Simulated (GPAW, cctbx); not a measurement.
# Structure factors of Te by PBE, LDA, RPBE and r²SCAN

Te, trigonal, space group P3₁21 (No. 152); a = 4.499 Å and c = 5.940 Å. The same cell was run with PBE, LDA, RPBE and r²SCAN in GPAW, and the bars show how far three structure factors of the conventional cell lie from those by PBE. The cell and the atoms were relaxed with PBE first. Core electrons are frozen as in free atoms, for r²SCAN as in those by PBE.

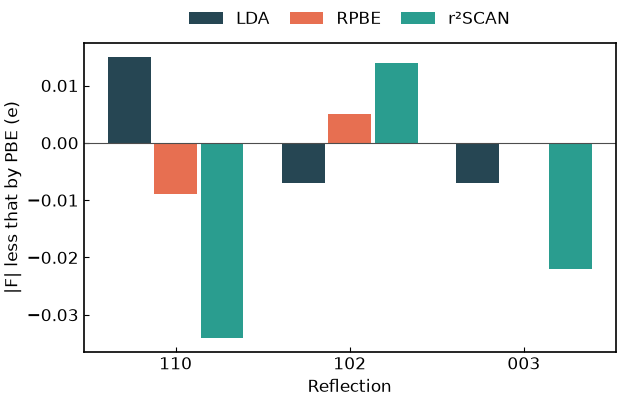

| functional | F(110) (e) | F(102) (e) | F(003) (e) |
| --- | --- | --- | --- |
| PBE | 102.102 | 24.554 | 115.687 |
| LDA | 102.117 | 24.547 | 115.680 |
| RPBE | 102.093 | 24.559 | 115.687 |
| r²SCAN | 102.068 | 24.568 | 115.665 |

The largest difference is −0.034 e, by r²SCAN on 110. For comparison, bonding itself changes |F| of 110 by −0.159 e with PBE, so the choice of functional is a small correction to it.

Values given without a source come from calculations.

What the underlying runs cost (Te), on shared hosts:

| program | run | level | atoms | k-mesh | cutoff | hardware | runs | wall time |
| --- | --- | --- | --- | --- | --- | --- | --- | --- |
| GPAW | SCF and density | PBE | 3 | 5×5×3 | 450 eV | 8 MPI ranks of Arm Neoverse N1 | 1 | 8.5 s |
| cctbx | structure factors | – | – | – | – | 1 thread of Arm Neoverse N1 | 4 | 0.44 to 0.55 s each |
| GPAW | SCF and density | LDA | 3 | 5×5×3 | 450 eV | 8 MPI ranks of Arm Neoverse N1 | 1 | 13 s |
| GPAW | SCF and density | RPBE | 3 | 5×5×3 | 450 eV | 8 MPI ranks of Arm Neoverse N1 | 1 | 12 s |
| GPAW | SCF and density | r2SCAN | 3 | 5×5×3 | 450 eV | 8 MPI ranks of Arm Neoverse N1 | 1 | 27 s |

Each time is that of one step. Some steps read the files of earlier runs, which need not all be listed here.
